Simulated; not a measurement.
# Relaxation around I on the N site in GaN

I on the N site in GaN, a crystal with space group F4̄3m: charge state +2, in a supercell of 54 atoms. The atoms were relaxed with r²SCAN.

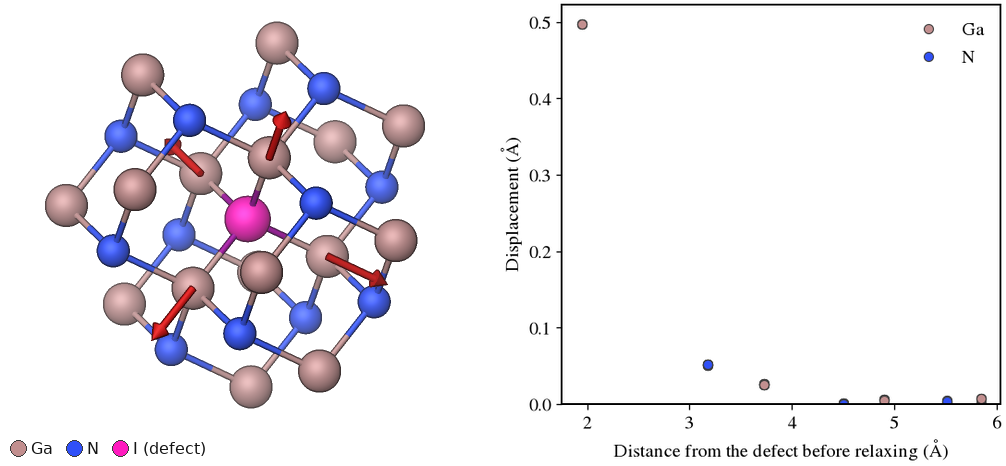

Left: the surroundings of the defect before relaxing, with arrows 3 times as long as the displacements. Right: how far each other atom moves.

The nearest neighbours of the I atom are four Ga. Their distance from it grows from 1.95 to 2.45 Å on average. The largest displacement of another atom is 0.50 Å; beyond 4.8 Å, half the shortest distance between a defect and its periodic image, no atom moves by more than 0.01 Å.

The run (relaxation of atoms, r2SCAN, Ga27IN26, 54 atoms, charge +2, k-mesh 2×2×2, cutoff 500 eV) took 5.2 min on 4 threads of Arm Neoverse V2, shared host.
